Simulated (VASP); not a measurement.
# FeSb with PBEsol + U: from relaxation to properties

Wanted: the relaxed cell of FeSb and its properties. The steps: magnetic order: ferromagnetic, magnetic order: antiferromagnetic within the cell, magnetic order: antiferromagnetic, q = (0, 0, 1/2), magnetic order: antiferromagnetic, q = (1/2, 1/2, 1/2), magnetic order: antiferromagnetic, q = (1/2, 1/2, 0), the orders side by side, full relaxation (PBEsol + U), second relaxation, density, ELF and potential (PBEsol + U), bands along the symmetry lines (PBEsol + U), total and projected DOS (PBEsol + U), zone-centre phonons (PBEsol + U) and electric field gradients (PBEsol + U). The start is a cell from a database of measured crystal structures.

Calculated with VASP 6.6.1; PBEsol, DFT+U (Fe d 5 eV), spin-polarised from a ferromagnetic start; plane waves and PAW (Fe, Sb), in the first sound run; inputs show where later runs differ.

The database entry behind the starting cell differs from later determinations by our own check (0.1 to 0.3 % short, probably kX units), so it need not match the best structure at ambient conditions.

## Step 1: The starting structure

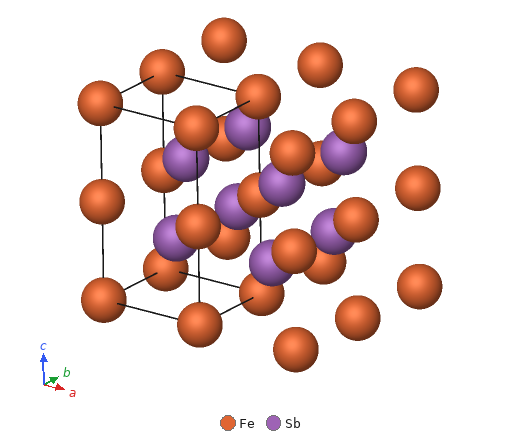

Start, viewed slightly off an axis; iron orange, antimony purple. 2×2×1 cells are drawn. Some periodic images of atoms are drawn too.

## Step 2: Magnetic order: ferromagnetic

The properties of a magnet depend on its order, so a few collinear patterns are compared first on the cell as listed, beginning with all moments parallel. PBEsol restores the gradient expansion of exchange and is tuned for the cells of solids. A Hubbard U penalises fractional filling of the localised shell, which semilocal functionals favour.

The input, INCAR:

```
SYSTEM = FeSb
PREC = Accurate
ENCUT = 400
EDIFF = 1E-06
NELM = 100
ISMEAR = 0
SIGMA = 0.05
LREAL = .FALSE.
ALGO = Normal
GGA = PS
NBANDS = 25
ISPIN = 2
MAGMOM = 3 3 0 0
LDAU = .TRUE.
LDAUTYPE = 2
LDAUL = 2 -1
LDAUU = 5 0
LDAUJ = 0 0
LDAUPRINT = 1
LASPH = .TRUE.
LMAXMIX = 4
LORBIT = 11
LWAVE = .FALSE.
LCHARG = .FALSE.
KPAR = 8
ISIF = 2
```

The input, POSCAR:

```
FeSb
1.0
    4.0600000000      0.0000000000      0.0000000000
   -2.0300000000      3.5160631394      0.0000000000
    0.0000000000      0.0000000000      5.1300000000
Fe Sb
2 2
Direct
    0.0000000000      0.0000000000      0.0000000000
    0.0000000000      0.0000000000      0.5000000000
    0.3333333333      0.6666666667      0.2500000000
    0.6666666667      0.3333333333      0.7500000000
```

The input, KPOINTS:

```
Automatic mesh
0
Gamma
6 6 5
0 0 0
```

PAW data sets: Fe and Sb (PBE family, release 64).

Started as:

```
mpirun -np 8 vasp_std
```

Output:

```text
[banner, memory and clock lines left out]
running    8 mpi-ranks, on    1 nodes
 distrk:  each k-point on    1 cores,    8 groups
 distr:  one band on    1 cores,    1 groups

 POSCAR found type information on POSCAR FeSb
 POSCAR found :  2 types and       4 ions
|                                                                             |
|           W    W    AA    RRRRR   N    N  II  N    N   GGGG   !!!           |
|           W    W   A  A   R    R  NN   N  II  NN   N  G    G  !!!           |
|           W    W  A    A  R    R  N N  N  II  N N  N  G       !!!           |
|           W WW W  AAAAAA  RRRRR   N  N N  II  N  N N  G  GGG   !            |
|           WW  WW  A    A  R   R   N   NN  II  N   NN  G    G                |
|           W    W  A    A  R    R  N    N  II  N    N   GGGG   !!!           |
|                                                                             |
|     For optimal performance we recommend to set                             |
|       NCORE = 2 up to number-of-cores-per-socket                            |
|     NCORE specifies how many cores store one orbital (NPAR=cpu/NCORE).      |
|     This setting can greatly improve the performance of VASP for DFT.       |
|     The default, NCORE=1 might be grossly inefficient on modern             |
|     multi-core architectures or massively parallel machines. Do your        |
|     Unfortunately you need to use the default for GW and RPA                |
|     calculations (for HF NCORE is supported but not extensively tested      |
|     yet).                                                                   |
|                                                                             |

|                                                                             |
|               ----> ADVICE to this user running VASP <----                  |
|                                                                             |
|     You enforced a specific xc type in the INCAR file but a different       |
|     [... a line on the potential file left out ...]
|     I HOPE YOU KNOW WHAT YOU ARE DOING!                                     |
|                                                                             |

 LDA part: xc-table for (Slater+PW92), standard interpolation
 POSCAR, INCAR and KPOINTS ok, starting setup
 FFT: planning ... GRIDC
 FFT: planning ... GRID_SOFT
 FFT: planning ... GRID
 WAVECAR not read
 entering main loop
       N       E                     dE             d eps       ncg     rms          rms(c)
DAV:   1     0.144037290275E+03    0.14404E+03   -0.88174E+03  2108   0.836E+02
DAV:   2    -0.122836886220E+02   -0.15632E+03   -0.14622E+03  2158   0.210E+02
DAV:   3    -0.202687256844E+02   -0.79850E+01   -0.76873E+01  2675   0.604E+01
DAV:   4    -0.204281374515E+02   -0.15941E+00   -0.15914E+00  2397   0.827E+00
DAV:   5    -0.204327617727E+02   -0.46243E-02   -0.46233E-02  2610   0.151E+00    0.185E+01
DAV:   6    -0.207704646584E+02   -0.33770E+00   -0.22841E+01  2422   0.838E+01    0.197E+01
DAV:   7    -0.190216850956E+02    0.17488E+01   -0.72966E+00  2510   0.470E+01    0.729E+00
DAV:   8    -0.193059315607E+02   -0.28425E+00   -0.85017E-01  2795   0.504E+00    0.439E+00
DAV:   9    -0.194341135573E+02   -0.12818E+00   -0.51475E-01  2817   0.714E+00    0.180E+00
DAV:  10    -0.195064610380E+02   -0.72347E-01   -0.77581E-02  2669   0.231E+00    0.100E+00
DAV:  11    -0.195515882641E+02   -0.45127E-01   -0.71024E-02  2639   0.269E+00    0.646E-01
DAV:  12    -0.195673992228E+02   -0.15811E-01   -0.24424E-02  2757   0.161E+00    0.416E-01
DAV:  13    -0.195757434833E+02   -0.83443E-02   -0.15816E-02  2643   0.112E+00    0.234E-01
DAV:  14    -0.195768070420E+02   -0.10636E-02   -0.32556E-03  2760   0.430E-01    0.896E-02
DAV:  15    -0.195770429063E+02   -0.23586E-03   -0.36519E-04  2654   0.220E-01    0.499E-02
DAV:  16    -0.195770834696E+02   -0.40563E-04   -0.61158E-05  2709   0.955E-02    0.218E-02
DAV:  17    -0.195770989162E+02   -0.15447E-04   -0.25259E-05  2787   0.438E-02    0.111E-02
DAV:  18    -0.195771013208E+02   -0.24046E-05   -0.60523E-06  2676   0.318E-02    0.448E-03
DAV:  19    -0.195771017098E+02   -0.38901E-06   -0.13011E-06  1328   0.116E-02
   1 F= -.19577102E+02 E0= -.19576283E+02  d E =-.163683E-02  mag=     6.2861
```

Wall time 9.6 s (8 MPI ranks of Intel Xeon 6975P-C (Granite Rapids), shared host); peak memory 1.8 GiB; 62 s of CPU time.

Lines that name or quote the potential files are left out of all logs, and their timing lines are given in words.

From OUTCAR (step 2):

```text
ion  position               nearest neighbor table
   1  0.000  0.000  0.000-   2 2.56   2 2.56   4 2.67   3 2.67   4 2.67   3 2.67   4 2.67   3 2.67

  LATTYP: Found a hexagonal cell.
 ALAT       =     4.0600000000
 C/A-ratio  =     1.2635467980

 Subroutine GETGRP returns: Found 24 space group operations
 (whereof 12 operations were pure point group operations)

The static configuration has the point symmetry D_3d.
 The point group associated with its full space group is D_6h.

 Found     21 irreducible k-points:

   k-points           NKPTS =     21   k-points in BZ     NKDIM =     21   number of bands    NBANDS=     25

   dimension x,y,z NGX =    28 NGY =   28 NGZ =   36
   dimension x,y,z NGXF=    56 NGYF=   56 NGZF=   72

   ENCUT  =  400.0 eV  29.40 Ry    5.42 a.u.   6.62  6.62  8.37*2*pi/ulx,y,z

   NELECT =      26.0000    total number of electrons

 k-points in reciprocal lattice and weights: Automatic mesh
   0.00000000  0.00000000  0.00000000       0.006
   0.16666667  0.00000000  0.00000000       0.033
   0.33333333  0.00000000  0.00000000       0.033
   0.50000000 -0.00000000  0.00000000       0.017
   0.16666667  0.16666667  0.00000000       0.033
   0.33333333  0.16666667  0.00000000       0.067
   0.33333333  0.33333333  0.00000000       0.011
   0.00000000  0.00000000  0.20000000       0.011
   0.16666667  0.00000000  0.20000000       0.067
[...]
0.33333333  0.16666667  0.40000000       0.133
   0.33333333  0.33333333  0.40000000       0.022

atom =   1  type =  1  l = 2

 onsite density matrix

spin component  1

  0.9470  0.0000 -0.0000  0.0024  0.0000
  0.0000  0.9454  0.0000  0.0000  0.0024
 -0.0000  0.0000  0.9327 -0.0000  0.0000
  0.0024  0.0000 -0.0000  0.9454  0.0000
  0.0000  0.0024  0.0000  0.0000  0.9470

spin component  2

  0.1940 -0.0000 -0.0000 -0.1280  0.0000
 -0.0000  0.1492 -0.0000 -0.0000 -0.1280
 -0.0000 -0.0000  0.8792  0.0000  0.0000
 -0.1280 -0.0000  0.0000  0.1492 -0.0000
  0.0000 -0.1280  0.0000 -0.0000  0.1940

 occupancies and eigenvectors

  o =  0.0417  v =  0.0000  0.0000  0.0000  0.0000  0.0000 -0.6434 -0.0000  0.0000 -0.7656 -0.0000      0.0000  0.0000  0.0000  0.0000  0.0000  0.0000  0.0000  0.0000  0.0000  0.0000
  o =  0.0417  v =  0.0000  0.0000  0.0000  0.0000  0.0000 -0.0000  0.7656 -0.0000 -0.0000  0.6434      0.0000  0.0000  0.0000  0.0000  0.0000  0.0000  0.0000  0.0000  0.0000  0.0000
  o =  0.3016  v =  0.0000  0.0000  0.0000  0.0000  0.0000  0.7656 -0.0000 -0.0000 -0.6434  0.0000      0.0000  0.0000  0.0000  0.0000  0.0000  0.0000  0.0000  0.0000  0.0000  0.0000
  o =  0.3016  v =  0.0000  0.0000  0.0000  0.0000  0.0000 -0.0000 -0.6434 -0.0000  0.0000  0.7656      0.0000  0.0000  0.0000  0.0000  0.0000  0.0000  0.0000  0.0000  0.0000  0.0000
  o =  0.8792  v =  0.0000  0.0000  0.0000  0.0000  0.0000  0.0000 -0.0000  1.0000 -0.0000  0.0000      0.0000  0.0000  0.0000  0.0000  0.0000  0.0000  0.0000  0.0000  0.0000  0.0000
  o =  0.9327  v =  0.0000 -0.0000 -1.0000 -0.0000  0.0000  0.0000  0.0000  0.0000  0.0000  0.0000      0.0000  0.0000  0.0000  0.0000  0.0000  0.0000  0.0000  0.0000  0.0000  0.0000
  o =  0.9437  v = -0.5838  0.0000 -0.0000  0.8119  0.0000  0.0000  0.0000  0.0000  0.0000  0.0000      0.0000  0.0000  0.0000  0.0000  0.0000  0.0000  0.0000  0.0000  0.0000  0.0000
  o =  0.9437  v =  0.0000  0.8119 -0.0000  0.0000 -0.5838  0.0000  0.0000  0.0000  0.0000  0.0000      0.0000  0.0000  0.0000  0.0000  0.0000  0.0000  0.0000  0.0000  0.0000  0.0000
  o =  0.9487  v = -0.8119 -0.0000  0.0000 -0.5838 -0.0000  0.0000  0.0000  0.0000  0.0000  0.0000      0.0000  0.0000  0.0000  0.0000  0.0000  0.0000  0.0000  0.0000  0.0000  0.0000
  o =  0.9487  v =  0.0000 -0.5838 -0.0000  0.0000 -0.8119  0.0000  0.0000  0.0000  0.0000  0.0000      0.0000  0.0000  0.0000  0.0000  0.0000  0.0000  0.0000  0.0000  0.0000  0.0000

atom =   2  type =  1  l = 2

 onsite density matrix

spin component  1

  0.9470 -0.0000 -0.0000 -0.0024  0.0000
 -0.0000  0.9454 -0.0000  0.0000 -0.0024
 -0.0000 -0.0000  0.9327  0.0000  0.0000
 -0.0024  0.0000  0.0000  0.9454 -0.0000
  0.0000 -0.0024  0.0000 -0.0000  0.9470

spin component  2

  0.1940  0.0000 -0.0000  0.1280  0.0000
  0.0000  0.1492  0.0000 -0.0000  0.1280
 -0.0000  0.0000  0.8792 -0.0000  0.0000
  0.1280 -0.0000 -0.0000  0.1492  0.0000
  0.0000  0.1280  0.0000  0.0000  0.1940

 occupancies and eigenvectors

  o =  0.0417  v =  0.0000  0.0000  0.0000  0.0000  0.0000  0.6434 -0.0000 -0.0000 -0.7656  0.0000      0.0000  0.0000  0.0000  0.0000  0.0000  0.0000  0.0000  0.0000  0.0000  0.0000
  o =  0.0417  v =  0.0000  0.0000  0.0000  0.0000  0.0000  0.0000  0.7656  0.0000 -0.0000 -0.6434      0.0000  0.0000  0.0000  0.0000  0.0000  0.0000  0.0000  0.0000  0.0000  0.0000
  o =  0.3016  v =  0.0000  0.0000  0.0000  0.0000  0.0000 -0.7656  0.0000 -0.0000 -0.6434  0.0000      0.0000  0.0000  0.0000  0.0000  0.0000  0.0000  0.0000  0.0000  0.0000  0.0000
  o =  0.3016  v =  0.0000  0.0000  0.0000  0.0000  0.0000 -0.0000 -0.6434  0.0000 -0.0000 -0.7656      0.0000  0.0000  0.0000  0.0000  0.0000  0.0000  0.0000  0.0000  0.0000  0.0000
  o =  0.8792  v =  0.0000  0.0000  0.0000  0.0000  0.0000  0.0000 -0.0000 -1.0000  0.0000 -0.0000      0.0000  0.0000  0.0000  0.0000  0.0000  0.0000  0.0000  0.0000  0.0000  0.0000
  o =  0.9327  v = -0.0000  0.0000 -1.0000 -0.0000  0.0000  0.0000  0.0000  0.0000  0.0000  0.0000      0.0000  0.0000  0.0000  0.0000  0.0000  0.0000  0.0000  0.0000  0.0000  0.0000
  o =  0.9437  v = -0.5838 -0.0000 -0.0000 -0.8119 -0.0000  0.0000  0.0000  0.0000  0.0000  0.0000      0.0000  0.0000  0.0000  0.0000  0.0000  0.0000  0.0000  0.0000  0.0000  0.0000
  o =  0.9437  v = -0.0000  0.8119  0.0000 -0.0000  0.5838  0.0000  0.0000  0.0000  0.0000  0.0000      0.0000  0.0000  0.0000  0.0000  0.0000  0.0000  0.0000  0.0000  0.0000  0.0000
  o =  0.9487  v =  0.8119 -0.0000  0.0000 -0.5838  0.0000  0.0000  0.0000  0.0000  0.0000  0.0000      0.0000  0.0000  0.0000  0.0000  0.0000  0.0000  0.0000  0.0000  0.0000  0.0000
  o =  0.9487  v = -0.0000 -0.5838  0.0000  0.0000  0.8119  0.0000  0.0000  0.0000  0.0000  0.0000      0.0000  0.0000  0.0000  0.0000  0.0000  0.0000  0.0000  0.0000  0.0000  0.0000

 average (electrostatic) potential at core
       1 -41.3914       2 -41.3914       3 -83.8380       4 -83.8380

 E-fermi :   8.5416

 spin component 1
 k-point     1 :       0.0000    0.0000    0.0000
  band No.  band energies     occupation
    ...
     11       3.6296      1.00000
     12       3.6296      1.00000
     13       6.4930      1.00000
     14       8.4858      0.94270
     15       8.4858      0.94270
     16       9.4074      0.00000
     17       9.4074      0.00000
     18      10.8850      0.00000
     19      12.0588      0.00000
     20      12.8316      0.00000
    ...

 k-point     2 :       0.1667    0.0000    0.0000
  band No.  band energies     occupation
    ...
     11       3.6094      1.00000
     12       3.6293      1.00000
     13       6.1574      1.00000
     14       6.3989      1.00000
     15       7.1462      1.00000
     16       8.6975      0.00001
     17      10.5909      0.00000
     18      11.2140      0.00000
     19      12.3970      0.00000
     20      13.3040      0.00000
    ...

 k-point     3 :       0.3333    0.0000    0.0000
  band No.  band energies     occupation
    ...
     12       3.6290      1.00000
     13       4.3635      1.00000
     14       5.8033      1.00000
     15       6.0245      1.00000
     16       7.2171      1.00000
     17       9.3318      0.00000
     18      11.2451      0.00000
     19      11.3307      0.00000
     20      13.6582      0.00000
     21      13.6984      0.00000
    ...

 k-point     4 :       0.5000   -0.0000    0.0000
  band No.  band energies     occupation
    ...
     13       5.2339      1.00000
     14       5.2508      1.00000
     15       5.3255      1.00000
     16       5.7420      1.00000
     17       8.4281      0.99934
     18      10.8953      0.00000
     19      11.3402      0.00000
     20      13.3362      0.00000
     21      13.3449      0.00000
     22      13.7030      0.00000
    ...

 k-point     5 :       0.1667    0.1667    0.0000
  band No.  band energies     occupation
    ...
     11       3.5844      1.00000
     12       3.6336      1.00000
     13       4.6306      1.00000
     14       5.3838      1.00000
     15       6.2206      1.00000
     16       9.2795      0.00000
     17       9.4035      0.00000
     18       9.8995      0.00000
     19      12.4676      0.00000
     20      12.8839      0.00000
    ...

 k-point     6 :       0.3333    0.1667    0.0000
  band No.  band energies     occupation
    ...
     13       4.2199      1.00000
     14       5.3622      1.00000
     15       5.8599      1.00000
     16       7.4105      1.00000
     17       8.2963      1.00000
     18       9.5067      0.00000
     19      11.5749      0.00000
     20      12.1978      0.00000
     21      15.1512      0.00000
     22      15.7905      0.00000
    ...

  Total        5.7675568      5.7675568      6.2021357      0.0000000     -0.0000000     -0.0000000
  in kB      126.1834513    126.1834513    135.6912308      0.0000000     -0.0000000     -0.0000000
  external PRESSURE =     129.3527111 kB  Pullay stress =       0.0000000 kB

  energy-cutoff  :      400.00
  volume of cell :       73.23
      direct lattice vectors                 reciprocal lattice vectors
     4.060000000  0.000000000  0.000000000     0.246305419  0.142204500  0.000000000
    -2.030000000  3.516063139  0.000000000     0.000000000  0.284409000  0.000000000
     0.000000000  0.000000000  5.130000000     0.000000000  0.000000000  0.194931774

 POSITION                                       TOTAL-FORCE (eV/Angst)
 -----------------------------------------------------------------------------------
      0.00000      0.00000      0.00000        -0.000000      0.000000     -0.000000
      0.00000      0.00000      2.56500        -0.000000      0.000000     -0.000000
     -0.00000      2.34404      1.28250         0.000000     -0.000000      0.000000
      2.03000      1.17202      3.84750        -0.000000      0.000000      0.000000
 -----------------------------------------------------------------------------------
    total drift:                               -0.000000      0.000000      0.000000

  FREE ENERGIE OF THE ION-ELECTRON SYSTEM (eV)
  ---------------------------------------------------
  free  energy   TOTEN  =       -19.5771017098 eV

  energy  without entropy=      -19.5754648779  energy(sigma->0) =      -19.57628329

 total charge
# of ion       s       p       d       tot
------------------------------------------
    1        0.423   0.484   6.257   7.164
    2        0.423   0.484   6.257   7.164
    3        1.152   1.336   0.054   2.542
    4        1.152   1.336   0.054   2.542
--------------------------------------------------
tot          3.149   3.641  12.622  19.412

 magnetization (x)
# of ion       s       p       d       tot
------------------------------------------
    1        0.030   0.034   3.147   3.211
    2        0.030   0.034   3.147   3.211
    3        0.029  -0.103   0.002  -0.071
    4        0.029  -0.103   0.002  -0.071
--------------------------------------------------
tot          0.118  -0.138   6.300   6.279

[... 6 further parts left out ...]
```

The k-mesh is coarse for a metal. A U on the itinerant d states of such a compound is hard to justify; it moves the bands at the Fermi level and favours large moments. The PAW data sets were made with PBE, which is usual practice but a small mismatch for other functionals. At this level the cell is under a pressure of 12.9 GPa, so at these settings it is away from equilibrium.

This step gave:

- SCF cycles: 19
- electrons: 26
- bands: 25
- irreducible k-points: 21
- symmetry operations: 24
- free energy (TOTEN): -19.58 eV
- energy at zero smearing: -19.58 eV
- Fermi energy: 8.542 eV
- pressure: 12.94 GPa
- moment of the cell, from the last line of the log: 6.286 μB
- metallic: yes

Spin moment in the PAW sphere by atom:

| atom | spin moment in the PAW sphere (μB) |
| --- | --- |
| Fe1 | 3.21 |
| Fe2 | 3.21 |
| Sb3 | -0.07 |
| Sb4 | -0.07 |

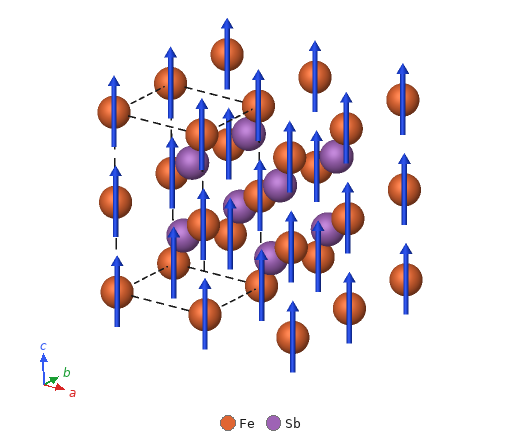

Spin moment in the PAW sphere as arrows, the longest 3.21 μB. Up and down stand for the sign. Arrows give size and sign along the axis of quantisation, drawn up and down the page. 2×2×1 cells are drawn. Some periodic images of atoms are drawn too.

The run ends ferromagnetic with a largest moment of 3.21 μB, and the mesh shows no gap.

(Continued in part 2 of 13.)

[Lines on the potential files, build, host, timing and source positions are cut from VASP's logs without a mark.]

[Logs are printed without paths, hosts, clocks, repeated set-up lines and the standing remarks that a program may print on its own settings, such as how far it seeks lower states.]

[Hosts, paths, dates, database ids (printed as entryN), source tags and the programs' standing remarks are cut or masked in the printed files.]

[A measured line is paired with the nearest computed mode of its activity, which favours agreement.]

[In band tables of VASP the shares of atoms and orbitals are scaled to a sum of 1 inside the atoms' spheres.]
